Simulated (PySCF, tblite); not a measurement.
# C4H7N: protonation

What do calculations give for the protonation of C4H7N (`CCCC#N`)?

Programs: tblite 0.8.0 and PySCF 2.14.0, with routines of our own; each step states its level. All values are computed. Atoms count from 0.

## 1. The starting structure

12 atoms, charge 0, multiplicity 1; geometry from: start built from the parent or by distance geometry.

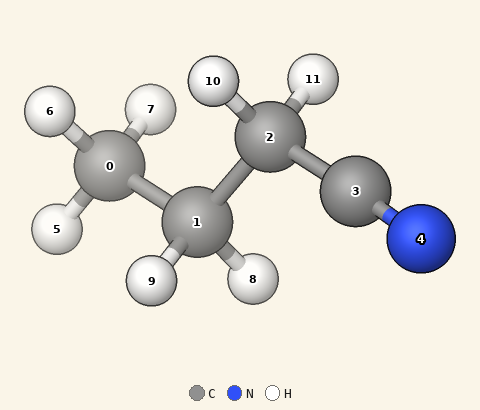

The starting geometry (carbon grey, nitrogen blue, hydrogen white).

## 2. Relaxing the molecule with GFN2-xTB

The job: settings as JSON, then the geometry in Å.

```
{"job": {"kind": "relax", "xc": "GFN2-xTB", "basis": "xTB"}, "charge": 0, "multiplicity": 1}
C     -1.549300    -0.349200    -0.001400
C     -0.084600    -0.554300     0.176900
C      0.740500     0.699100    -0.089300
C      2.159500     0.498000     0.079300
N      3.295900     0.305100     0.262700
H     -2.126900    -1.266200     0.209800
H     -1.937700     0.444800     0.662200
H     -1.775000    -0.038900    -1.021900
H      0.268800    -1.382800    -0.457900
H      0.099900    -0.895700     1.235300
H      0.381000     1.512500     0.559200
H      0.530200     1.026100    -1.122800
```

The run is started by

```console
$ OMP_NUM_THREADS=1 python redox_run.py task.json out
```

One launch serves the whole session: the jobs run in the order shown.

The program printed:

```text
step      E/eV     max force
  0    -408.50631    2.917
  1    -408.36308    9.571
  2    -408.59405    1.029
  3    -408.60384    0.420
  4    -408.60809    0.309
  5    -408.61349    0.357
  6    -408.61444    0.135
  7    -408.61479    0.048
  8    -408.61499    0.085
  9    -408.61512    0.063
 10    -408.61516    0.022
 11    -408.61518    0.018
 12    -408.61520    0.031
 13    -408.61522    0.030
 14    -408.61523    0.013
 15    -408.61524    0.009
```

Relaxation path: (the energy doesn't fall at every step)

```csv
step,energy from step 0 (eV),largest force (eV/Å)
0,0.0000,2.9174
1,0.1432,9.5710
2,-0.0877,1.0290
3,-0.0975,0.4198
4,-0.1018,0.3095
5,-0.1072,0.3566
6,-0.1081,0.1353
7,-0.1085,0.0475
8,-0.1087,0.0855
9,-0.1088,0.0632
10,-0.1089,0.0217
11,-0.1089,0.0183
12,-0.1089,0.0313
13,-0.1089,0.0300
14,-0.1089,0.0135
15,-0.1089,0.0086
```

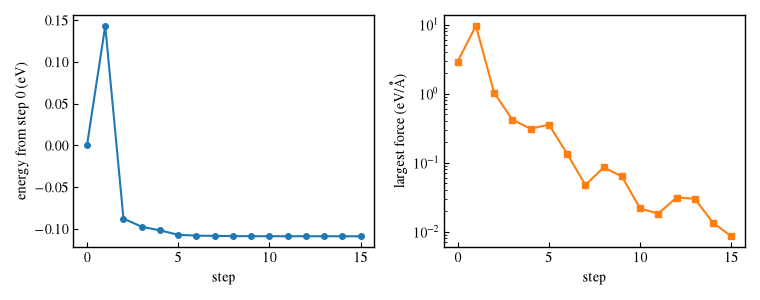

Energy and largest force along the relaxation.

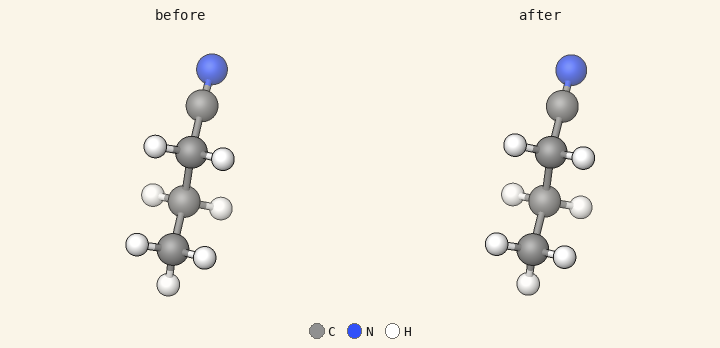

The geometry before (left) and after (right).

Close pairs (by a distance rule), those that changed most:

```csv
bond,before (Å),after (Å),change (Å)
C1–H9,1.127,1.092,-0.035
C0–C1,1.490,1.523,+0.033
C3–N4,1.167,1.143,-0.024
C0–H6,1.105,1.088,-0.017
C0–H5,1.104,1.087,-0.017
C2–H11,1.104,1.094,-0.010
C1–C2,1.524,1.534,+0.010
C1–H8,1.102,1.092,-0.010
```

The final coordinates are the input of the step that follows.

## 3. Infrared spectrum with GFN2-xTB

The job: settings as JSON, then the geometry in Å.

```
{"job": {"kind": "ir", "xc": "GFN2-xTB", "basis": "xTB"}, "charge": 0, "multiplicity": 1}
C     -1.565461    -0.343712    -0.002883
C     -0.073682    -0.574118     0.199590
C      0.724255     0.702421    -0.095441
C      2.135935     0.492273     0.093577
N      3.254330     0.312570     0.247818
H     -2.120355    -1.255024     0.205504
H     -1.927380     0.437318     0.662704
H     -1.772550    -0.044028    -1.028241
H      0.269753    -1.373623    -0.460339
H      0.115823    -0.886671     1.228725
H      0.404037     1.509861     0.569663
H      0.557691     1.021363    -1.128601
```

The program printed:

```text
mode    cm-1     km/mol
  1      82.9      4.11
  2     159.1      6.48
  3     233.4      0.07
  4     349.3      0.95
  5     388.0      4.16
  6     525.6      4.66
  7     775.7     14.27
  8     883.3      0.08
  9     917.1      3.60
 10    1016.5      6.50
 11    1069.7      4.21
 12    1089.6      0.88
 13    1112.0     11.02
 14    1210.3      0.18
 15    1263.4      5.26
 16    1265.1      0.00
 17    1347.9      8.74
 18    1418.8      1.98
 19    1430.8      5.93
 20    1492.0      0.36
 21    1502.4      2.47
 22    1502.7      3.93
 23    2414.6    205.63
 24    2951.4      7.37
 25    2964.1      9.24
 26    2981.5     35.47
 27    2993.7     25.35
 28    3031.1     51.93
 29    3034.6     39.75
 30    3046.0     28.19
ZPE 265.884  H(298)-E 284.151  G(298)-E 189.995 kJ/mol  S 315.80 J/(mol K)
```

The strongest bands and the atoms that carry them (share of the mass-weighted mode):

```csv
cm⁻¹,km/mol,atoms
776,14.3,"H8 24 %, H9 24 %, H10 15 %, H11 15 %"
1112,11.0,"C1 26 %, C2 25 %, H5 13 %"
2415,205.6,"C3 60 %, N4 39 %"
2982,35.5,"H9 43 %, H8 41 %"
2994,25.4,"H8 47 %, H9 45 %"
3031,51.9,"H7 46 %, H6 43 %"
3035,39.8,"H6 46 %, H7 42 %"
3046,28.2,H5 89 %
```

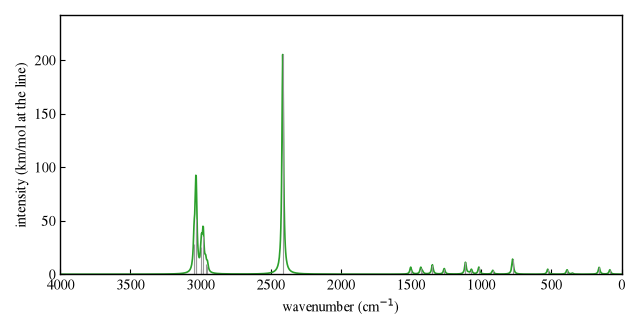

The infrared spectrum from these modes, unscaled. Lines are broadened to a width of 14 cm⁻¹ (Lorentzian).

## 4. Optimising the geometry at PBE0-D3(BJ)/def2-SVP

Settings changed since step 3:

```diff
@@ -1,2 +1,2 @@
-{"job": {"kind": "ir", "xc": "GFN2-xTB", "basis": "xTB"}, "charge": 0, "multiplicity": 1}
+{"job": {"xc": "PBE0", "basis": "def2-SVP", "d3": "d3bj", "grid": 1, "kind": "geom"}, "charge": 0, "multiplicity": 1}
 C     -1.565461    -0.343712    -0.002883
```

The program printed:

```text
step   0  E = -210.97218423  max force = 0.035704
step   1  E = -210.97378903  max force = 0.002327
step   2  E = -210.97380678  max force = 0.000255
step   3  E = -210.97380627  max force = 0.000135
optimisation converged
```

It took 13 s on 1 thread of Arm Neoverse V1, shared host.

The steps of the relaxation:

```csv
step,energy from step 0 (eV),largest force component (eV/Å)
0,0.0000,1.8360
1,-0.0437,0.1197
2,-0.0442,0.0131
3,-0.0441,0.0069
```

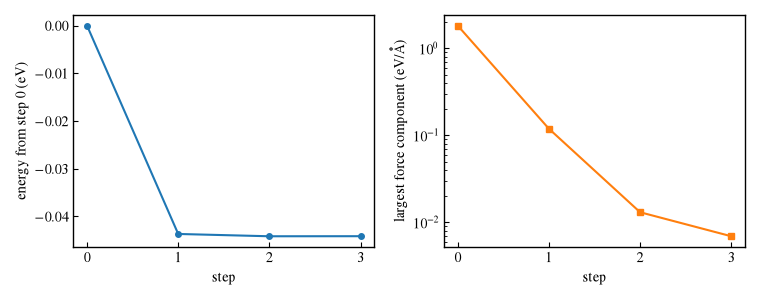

Energy and force, step by step.

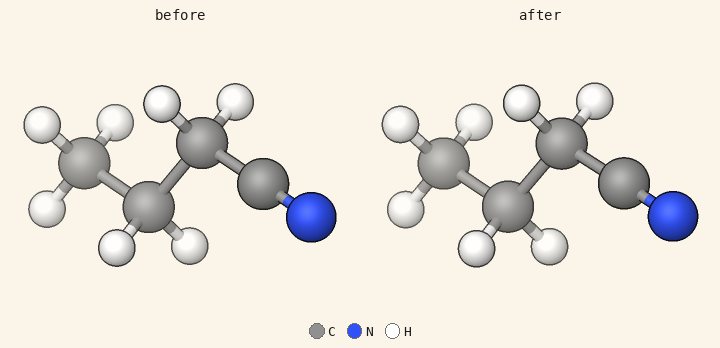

Before and after, at one scale.

Close pairs (by a distance rule), those that changed most:

```csv
bond,before (Å),after (Å),change (Å)
C2–C3,1.440,1.458,+0.018
C3–N4,1.143,1.157,+0.014
C0–H6,1.088,1.102,+0.013
C0–H7,1.088,1.102,+0.013
C0–H5,1.087,1.100,+0.013
C1–H8,1.092,1.102,+0.010
C1–H9,1.092,1.102,+0.010
C2–H11,1.094,1.103,+0.009
```

The end geometry stands in the next job.

```csv
at the end point,value
point group (found at 0.08 Å tolerance),Cs
"rotational constants (GHz, main isotopes)","23.993, 2.263, 2.151"
dipole moment (D),4.04
```

## 5. Harmonic vibrations (C4H7N): PBE0-D3(BJ)/def2-SVP

The job: settings as JSON, then the geometry in Å.

```
{"job": {"xc": "PBE0", "basis": "def2-SVP", "d3": "d3bj", "grid": 2, "kind": "hessian"}, "charge": 0, "multiplicity": 1}
C     -1.571686    -0.352658    -0.004871
C     -0.082479    -0.572248     0.197471
C      0.728205     0.694271    -0.089707
C      2.162247     0.511202     0.095850
N      3.296831     0.342532     0.249220
H     -2.139498    -1.270799     0.204503
H     -1.955770     0.435878     0.661554
H     -1.796415    -0.050780    -1.040156
H      0.277307    -1.382840    -0.456422
H      0.119426    -0.899469     1.230070
H      0.399917     1.518473     0.565709
H      0.557007     1.034267    -1.124976
```

The program printed:

```text
coarse grid: 9752 points
cycle   1  E = -210.8927271583  dE =  3.522e-01  |g| = 4.436e-01  |ddm| = 3.488e+00
cycle   2  E = -210.7495919176  dE =  1.431e-01  |g| = 9.211e-01  |ddm| = 1.145e+00
cycle   3  E = -210.9413366308  dE = -1.917e-01  |g| = 1.121e-01  |ddm| = 7.383e-01
cycle   4  E = -210.9443358083  dE = -2.999e-03  |g| = 3.230e-02  |ddm| = 1.218e-01
cycle   5  E = -210.9445788934  dE = -2.431e-04  |g| = 7.384e-03  |ddm| = 4.038e-02
cycle   6  E = -210.9445935066  dE = -1.461e-05  |g| = 9.519e-04  |ddm| = 9.863e-03
cycle   7  E = -210.9445936979  dE = -1.913e-07  |g| = 3.248e-04  |ddm| = 1.213e-03
final grid: 93432 points
cycle   8  E = -210.9737788842  dE = -1.917e-05  |g| = 6.016e-03  |ddm| = 2.218e-02
cycle   9  E = -210.9737773612  dE =  1.523e-06  |g| = 6.564e-03  |ddm| = 1.225e-02
cycle  10  E = -210.9737885300  dE = -1.117e-05  |g| = 5.515e-04  |ddm| = 6.332e-03
cycle  11  E = -210.9737885922  dE = -6.223e-08  |g| = 2.579e-04  |ddm| = 6.813e-04
cycle  12  E = -210.9737886054  dE = -1.318e-08  |g| = 8.526e-05  |ddm| = 2.437e-04
cycle  13  E = -210.9737886071  dE = -1.633e-09  |g| = 1.211e-05  |ddm| = 7.699e-05
cycle  14  E = -210.9737886071  dE = -3.172e-11  |g| = 3.501e-06  |ddm| = 1.371e-05
converged SCF energy = -210.9737886071

mode    cm-1
  1     101.6
  2     165.2
  3     249.3
  4     350.2
  5     395.8
  6     543.6
  7     746.0
  8     869.4
  9     893.6
 10     989.4
 11    1081.5
 12    1113.2
 13    1120.7
 14    1244.9
 15    1289.1
 16    1316.0
 17    1382.2
 18    1408.4
 19    1438.2
 20    1466.9
 21    1469.8
 22    1479.9
 23    2412.9
 24    3054.9
 25    3065.3
 26    3078.1
 27    3113.1
 28    3130.5
 29    3149.3
 30    3160.2
ZPE 270.829  H(298)-E 288.890  G(298)-E 195.149 kJ/mol  S 314.41 J/(mol K)
```

Wall time 2.3 min (1 thread of Arm Neoverse V1, shared host); peak memory 1.5 GiB.

Zero-point energy 270.83 kJ/mol (xTB gave 265.88).

## 6. Single point (C4H7N): wB97X-D3(BJ)/def2-TZVP

Geometry: PBE0-D3(BJ)/def2-SVP.

Settings changed since step 5:

```diff
@@ -1,2 +1,2 @@
-{"job": {"xc": "PBE0", "basis": "def2-SVP", "d3": "d3bj", "grid": 2, "kind": "hessian"}, "charge": 0, "multiplicity": 1}
+{"job": {"kind": "sp", "xc": "wB97X", "basis": "def2-TZVP", "d3": "d3bj", "grid": 2}, "charge": 0, "multiplicity": 1}
 C     -1.571686    -0.352658    -0.004871
```

The program printed:

```text
coarse grid: 9752 points
cycle   1  E = -211.5077252091  dE =  5.574e-01  |g| = 5.034e-01  |ddm| = 2.445e+00
cycle   2  E = -211.4539454698  dE =  5.378e-02  |g| = 7.738e-01  |ddm| = 1.199e+00
cycle   3  E = -211.5749617213  dE = -1.210e-01  |g| = 3.427e-02  |ddm| = 6.895e-01
cycle   4  E = -211.5753572052  dE = -3.955e-04  |g| = 1.453e-02  |ddm| = 6.317e-02
cycle   5  E = -211.5754111906  dE = -5.399e-05  |g| = 3.919e-03  |ddm| = 1.720e-02
cycle   6  E = -211.5754161786  dE = -4.988e-06  |g| = 1.015e-03  |ddm| = 7.324e-03
final grid: 93432 points
cycle   7  E = -211.5595618609  dE = -3.999e-05  |g| = 2.622e-03  |ddm| = 5.460e-02
cycle   8  E = -211.5595626342  dE = -7.733e-07  |g| = 2.093e-03  |ddm| = 4.326e-03
cycle   9  E = -211.5595635184  dE = -8.842e-07  |g| = 6.476e-04  |ddm| = 1.903e-03
cycle  10  E = -211.5595635909  dE = -7.251e-08  |g| = 3.159e-04  |ddm| = 6.075e-04
cycle  11  E = -211.5595636121  dE = -2.124e-08  |g| = 2.418e-05  |ddm| = 2.977e-04
cycle  12  E = -211.5595636124  dE = -3.053e-10  |g| = 1.047e-05  |ddm| = 6.638e-05
converged SCF energy = -211.5595636124
```

It took 8.3 s on 1 thread of Arm Neoverse V1, shared host; peak memory 0.68 GiB.

## 7. Relaxing the molecule with GFN2-xTB

This step treats C4H8N+, `CCCC#[NH+]`.

The job: settings as JSON, then the geometry in Å.

```
{"job": {"kind": "relax", "xc": "GFN2-xTB", "basis": "xTB"}, "charge": 1, "multiplicity": 1}
C     -1.555400    -0.358800    -0.010200
C     -0.093200    -0.563600     0.174500
C      0.745700     0.686700    -0.086500
C      2.159800     0.525800     0.075200
N      3.293600     0.338700     0.260600
H     -2.150500    -1.272500     0.195700
H     -1.955300     0.441700     0.650500
H     -1.785000    -0.041800    -1.035100
H      0.286300    -1.389700    -0.457700
H      0.110100    -0.902100     1.235400
H      0.393000     1.514500     0.558800
H      0.548600     1.027600    -1.125100
H      3.694800     0.032000    -0.637700
```

The program printed:

```text
step      E/eV     max force
  0    -409.25480    3.869
  1    -409.38919    5.304
  2    -409.58511    1.526
  3    -409.70552    1.571
  4    -409.96763    1.741
  5    -410.05200    0.841
  6    -410.14654    0.630
  7    -410.19504    0.551
  8    -410.19166    1.362
  9    -410.23426    0.475
 10    -410.24424    0.391
 11    -410.26884    0.328
 12    -410.27799    0.348
 13    -410.29196    0.305
 14    -410.29977    0.303
 15    -410.30819    0.333
 16    -410.31469    0.257
 17    -410.32032    0.199
 18    -410.32401    0.162
 19    -410.32602    0.107
 20    -410.32680    0.072
 21    -410.32717    0.050
 22    -410.32746    0.050
 23    -410.32773    0.034
 24    -410.32787    0.032
 25    -410.32794    0.024
 26    -410.32800    0.027
 27    -410.32809    0.028
 28    -410.32820    0.035
 29    -410.32831    0.032
 30    -410.32842    0.030
 31    -410.32855    0.038
 32    -410.32873    0.038
 33    -410.32893    0.047
 34    -410.32910    0.037
 35    -410.32926    0.033
 36    -410.32941    0.043
 37    -410.32956    0.038
 38    -410.32970    0.030
 39    -410.32980    0.032
 40    -410.32990    0.037
 41    -410.33005    0.035
 42    -410.33022    0.041
 43    -410.33039    0.032
 44    -410.33053    0.035
 45    -410.33067    0.040
 46    -410.33084    0.038
 47    -410.33102    0.040
 48    -410.33116    0.025
 49    -410.33124    0.024
 50    -410.33131    0.024
 51    -410.33138    0.023
 52    -410.33145    0.018
 53    -410.33149    0.017
 54    -410.33152    0.018
 55    -410.33157    0.018
 56    -410.33164    0.027
 57    -410.33173    0.024
 58    -410.33182    0.026
 59    -410.33191    0.031
 60    -410.33203    0.037
 61    -410.33219    0.035
 62    -410.33236    0.033
 63    -410.33250    0.031
 64    -410.33261    0.029
 65    -410.33275    0.036
 66    -410.33293    0.057
 67    -410.33311    0.033
 68    -410.33323    0.040
 69    -410.33329    0.027
 70    -410.33335    0.019
 71    -410.33340    0.014
 72    -410.33342    0.013
 73    -410.33343    0.005
```

Along the way: (not every step is listed) (the energy doesn't fall at every step)

```csv
step,energy from step 0 (eV),largest force (eV/Å)
0,0.0000,3.8687
1,-0.1344,5.3045
2,-0.3303,1.5265
3,-0.4507,1.5709
4,-0.7128,1.7415
5,-0.7972,0.8410
6,-0.8917,0.6303
7,-0.9402,0.5505
8,-0.9369,1.3620
14,-1.0450,0.3027
20,-1.0720,0.0722
26,-1.0732,0.0273
32,-1.0739,0.0380
38,-1.0749,0.0298
44,-1.0757,0.0352
50,-1.0765,0.0244
56,-1.0768,0.0269
62,-1.0776,0.0331
68,-1.0784,0.0402
69,-1.0785,0.0270
70,-1.0786,0.0193
71,-1.0786,0.0140
72,-1.0786,0.0130
73,-1.0786,0.0047
```

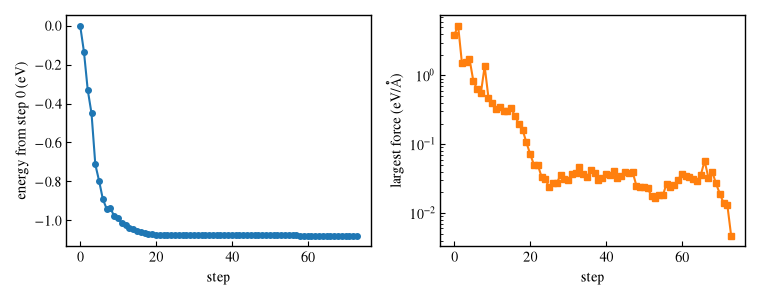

Energy and largest force along the relaxation.

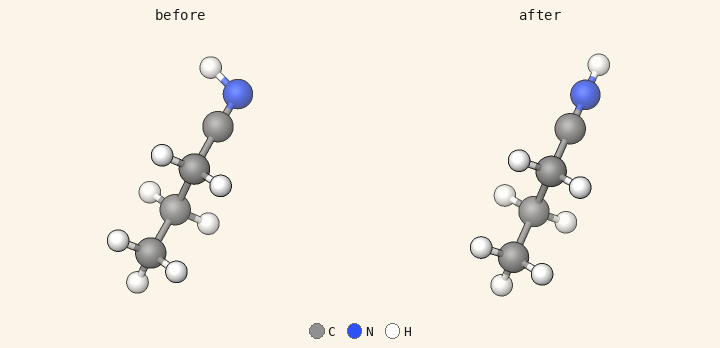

Before and after, at one scale.

Distances of close pairs at the start and the end, largest changes first:

```csv
bond,before (Å),after (Å),change (Å)
C2–C3,1.432,1.388,-0.044
C1–H9,1.132,1.090,-0.042
C0–C1,1.488,1.520,+0.032
C1–C2,1.528,1.559,+0.031
N4–H12,1.031,1.001,-0.030
C0–H6,1.112,1.087,-0.025
C0–H5,1.110,1.087,-0.023
C1–H8,1.107,1.090,-0.017
```

The next job starts from the end point, and lists it.

## 8. Vibrational analysis with GFN2-xTB

The job: settings as JSON, then the geometry in Å.

```
{"job": {"kind": "ir", "xc": "GFN2-xTB", "basis": "xTB"}, "charge": 1, "multiplicity": 1}
C     -1.586382    -0.330529     0.059253
C     -0.092706    -0.602774     0.131823
C      0.686569     0.709340    -0.187947
C      2.059547     0.511895    -0.133424
N      3.181958     0.266005    -0.068668
H     -2.125896    -1.246610     0.283933
H     -1.887345     0.423351     0.781998
H     -1.880276    -0.001374    -0.933919
H      0.182734    -1.372320    -0.589154
H      0.176362    -0.948950     1.129538
H      0.403150     1.486668     0.532732
H      0.410419     1.063402    -1.189104
H      4.164127     0.080318    -0.018553
```

The program printed:

```text
mode    cm-1     km/mol
  1      70.4      0.06
  2     135.8      3.09
  3     247.9      0.50
  4     338.0      7.58
  5     339.4      6.42
  6     425.2    107.38
  7     487.3    186.40
  8     548.2     81.62
  9     752.8     19.19
 10     857.4      0.70
 11     894.5      0.67
 12    1012.3      2.76
 13    1044.2     10.57
 14    1049.5     54.07
 15    1087.5     36.16
 16    1159.2      3.47
 17    1209.0     71.25
 18    1237.2      2.66
 19    1297.4     14.32
 20    1328.5     79.36
 21    1417.5     11.87
 22    1466.7      3.81
 23    1479.1     17.04
 24    1480.1      7.01
 25    2341.4    511.67
 26    2912.7     21.92
 27    2928.3     20.84
 28    3013.9      4.21
 29    3019.6      4.79
 30    3055.5     13.07
 31    3056.8     16.52
 32    3063.5      0.01
 33    3519.4    821.21
ZPE 288.758  H(298)-E 308.750  G(298)-E 211.742 kJ/mol  S 325.37 J/(mol K)
```

The strongest bands and the atoms that carry them (share of the mass-weighted mode):

```csv
cm⁻¹,km/mol,atoms
425,107.4,"H12 40 %, C3 32 %, N4 18 %"
487,186.4,H12 84 %
548,81.6,"H12 47 %, C3 36 %"
1050,54.1,"C1 32 %, C0 19 %, H5 18 %, C2 13 %"
1209,71.2,"C2 34 %, H10 24 %, H11 24 %"
1328,79.4,"H11 40 %, H10 40 %, C2 15 %"
2341,511.7,"C3 63 %, N4 30 %"
3519,821.2,"H12 89 %, N4 10 %"
```

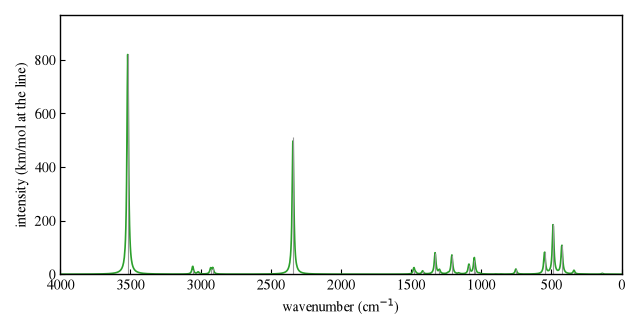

The infrared spectrum from these modes, unscaled. Lines are broadened to a width of 14 cm⁻¹ (Lorentzian).

## 9. Relaxing the molecule at PBE0-D3(BJ)/def2-SVP

This step treats C₄H₈N+, `CCCC#[NH+]`.

Settings changed since step 8:

```diff
@@ -1,2 +1,2 @@
-{"job": {"kind": "ir", "xc": "GFN2-xTB", "basis": "xTB"}, "charge": 1, "multiplicity": 1}
+{"job": {"xc": "PBE0", "basis": "def2-SVP", "d3": "d3bj", "grid": 1, "kind": "geom"}, "charge": 1, "multiplicity": 1}
 C     -1.586382    -0.330529     0.059253
```

The program printed:

```text
step   0  E = -211.29304639  max force = 0.035634
step   1  E = -211.29550721  max force = 0.006000
step   2  E = -211.29546025  max force = 0.004556
step   3  E = -211.29566076  max force = 0.001114
step   4  E = -211.29566169  max force = 0.000161
optimisation converged
```

Wall time 18 s (1 thread of Arm Neoverse V1, shared host).

Along the way: (the energy doesn't fall at every step)

```csv
step,energy from step 0 (eV),largest force component (eV/Å)
0,0.0000,1.8324
1,-0.0670,0.3085
2,-0.0657,0.2343
3,-0.0711,0.0573
4,-0.0712,0.0083
```

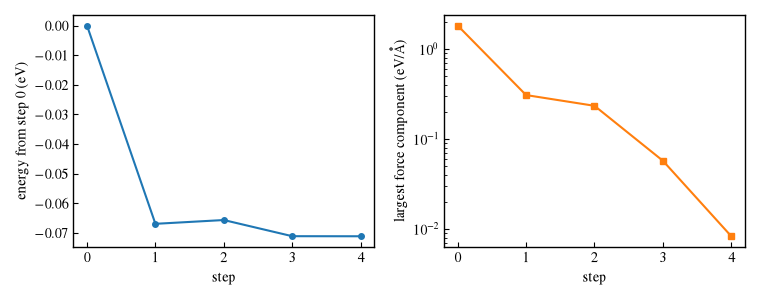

Energy and force, step by step.

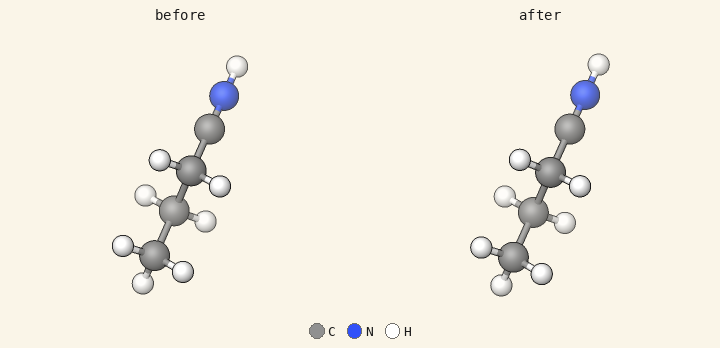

The geometry before (left) and after (right).

Distances of close pairs at the start and the end, largest changes first:

```csv
bond,before (Å),after (Å),change (Å)
C2–C3,1.388,1.434,+0.045
N4–H12,1.001,1.015,+0.015
C0–H7,1.087,1.100,+0.014
C0–H6,1.087,1.100,+0.013
C1–C2,1.559,1.547,-0.012
C0–H5,1.087,1.099,+0.012
C1–H9,1.090,1.101,+0.011
C1–H8,1.090,1.101,+0.011
```

The final coordinates are the input of the step that follows.

```csv
at the end point,value
point group (found at 0.08 Å tolerance),Cs
"rotational constants (GHz, main isotopes)","23.254, 2.184, 2.075"
```

(Continued in part 2 of 2.)
